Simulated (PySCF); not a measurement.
**Run report: CH4O, NMR shielding calculation**

- system: CH4O (Methyl alcohol), SMILES CO
- method: GIAO KT2/pcSseg-1 NMR shielding, non-relativistic, IEF-PCM acetone (PySCF 2.14.0)

The geometry comes from this level: GFN2-xTB, MD frame at 900 fs, 300 K. Figures and captions count atoms from 1; the log counts them from 0 in places.

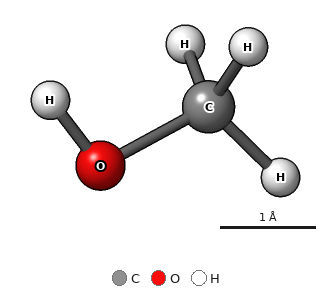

The input geometry (ball-and-stick view, seen at a tilt).

Summary:

| quantity | value |
| --- | --- |
| outcome | converged |
| total energy | −117.438123 hartree |
| HOMO | −6.06 eV |
| LUMO | 0.95 eV |
| dipole moment | 1.91 D |
| isotropic shielding, C | 130.4 ppm |
| isotropic shielding, O | 340.9 ppm |
| isotropic shielding, H | 26.9 to 32.2 ppm |
| hardware | 1 CPU thread, shared host |
| wall time | 1.1 s |
| peak memory | 0.29 GiB |

Input:
```
{"job": {"kind": "nmr", "xc": "KT2", "basis": "pcSseg-1", "pop": false, "solvent": "acetone"}, "charge": 0, "multiplicity": 1}
C     -0.228941    -0.697886    -2.008049
O      0.864342     0.101757    -1.838025
H     -1.140459    -0.098858    -2.287346
H     -0.417041    -1.304951    -1.160116
H     -0.050914    -1.401070    -2.880692
H      1.537504    -0.476312    -1.551500
```

The first line tells a small driver script what to run in PySCF; the rest is the geometry in Å.

Launch command:
```bash
OMP_NUM_THREADS=1 python <driver script> task.json out
```

Log:
```
coarse grid: 4656 points
cycle   1  E = -117.3102996628  dE =  1.594e-01  |g| = 7.038e-01  |ddm| = 1.893e+00
cycle   2  E = -117.1549779556  dE =  1.553e-01  |g| = 1.145e+00  |ddm| = 1.264e+00
cycle   3  E = -117.3991893687  dE = -2.442e-01  |g| = 5.843e-02  |ddm| = 8.786e-01
cycle   4  E = -117.3997100184  dE = -5.206e-04  |g| = 3.227e-02  |ddm| = 5.358e-02
cycle   5  E = -117.3999561128  dE = -2.461e-04  |g| = 5.833e-03  |ddm| = 2.466e-02
cycle   6  E = -117.3999633417  dE = -7.229e-06  |g| = 5.968e-04  |ddm| = 3.553e-03
final grid: 43904 points
cycle   7  E = -117.4381045569  dE = -6.816e-05  |g| = 9.407e-03  |ddm| = 2.120e-02
cycle   8  E = -117.4380849412  dE =  1.962e-05  |g| = 1.346e-02  |ddm| = 1.615e-02
cycle   9  E = -117.4381232197  dE = -3.828e-05  |g| = 9.425e-04  |ddm| = 9.635e-03
cycle  10  E = -117.4381233684  dE = -1.487e-07  |g| = 2.742e-04  |ddm| = 6.029e-04
cycle  11  E = -117.4381233847  dE = -1.633e-08  |g| = 3.576e-05  |ddm| = 1.786e-04
cycle  12  E = -117.4381233850  dE = -2.432e-10  |g| = 1.931e-06  |ddm| = 2.603e-05
```

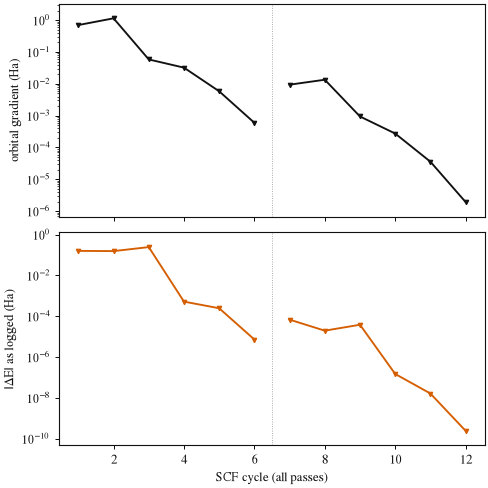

Convergence of the self-consistent field: orbital gradient and size of the energy change against the SCF cycle. The dotted line marks the change from a coarse to the final integration grid. The first 6 cycles use a coarse grid, the final grid takes over at cycle 7, and the field converges after 12 cycles in all.

```
converged SCF energy = -117.4381233850

GIAO shielding tensors (ppm)
atom      isotropic    diamagn.    paramagn.     s11        s22        s33       span
  0 C      130.402     242.154    -111.751     99.782    109.982    181.444     81.663
  1 O      340.852     389.916     -49.064    293.524    320.432    408.598    115.074
  2 H       27.224      27.328      -0.105     24.407     25.092     32.172      7.765
  3 H       28.092      31.022      -2.931     24.377     25.825     34.074      9.697
  4 H       26.891      25.813       1.078     22.539     25.229     32.906     10.367
  5 H       32.226      33.354      -1.128     21.876     29.724     45.078     23.203
```

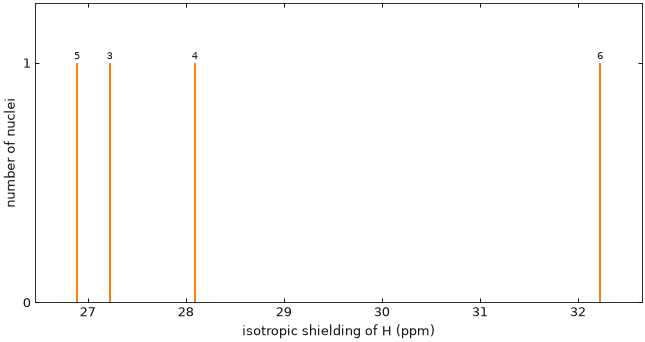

Isotropic shieldings of the hydrogen nuclei in this fixed geometry, labelled by atom number; shielding grows to the right, so chemical shift grows to the left. The least shielded is H5 (26.9 ppm), the most shielded H6 (32.2 ppm).

Hardware: one thread of Arm Neoverse V1. The machine was shared with other jobs.
